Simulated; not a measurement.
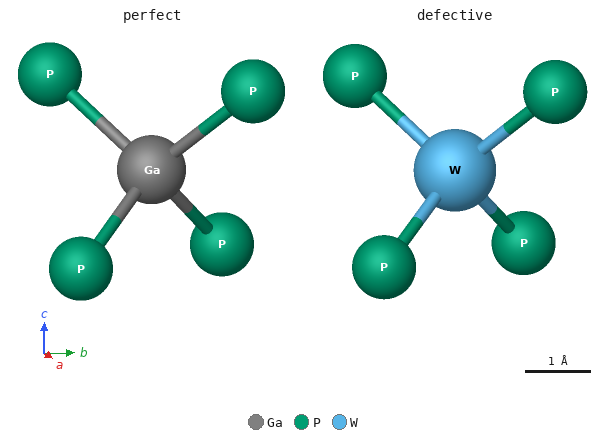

Left: perfect GaP. Right: the same region with one point defect, after relaxing the atoms in a supercell of 64 sites. Style: ball-and-stick. Shown: the atoms within 3.3 Å of one point, slightly off an axis.

All numbers below come from DFT, PBEsol, PAW, plane waves. Settings: plane-wave cutoff 420 eV; k-point mesh 1 × 1 × 1; mesh shifted by (0.25, 0.25, 0.25); collinear spin. Fermi-Dirac smearing of 0.01 eV. The axes drawn are those of the host's conventional cell.

What kind of defect was made?

Answer. A gallium atom is replaced by tungsten.

The charge state of the cell is 0.

What does the relaxation do around it?

Answer. In the host the Ga atom has 4 P at 2.35 Å; the W atom ends with 4 P at 2.32 to 2.33 Å. Of the host's atoms, a phosphorus atom moves furthest from its site, by 0.04 Å. The cell's net moment is 1.00 μB.

The PBEsol relaxation behind this (64 atoms in its input) took 12 s of wall time on one NVIDIA GB200 GPU, with 8 threads of Arm Neoverse V2. The machine was shared, and the program was a development build.
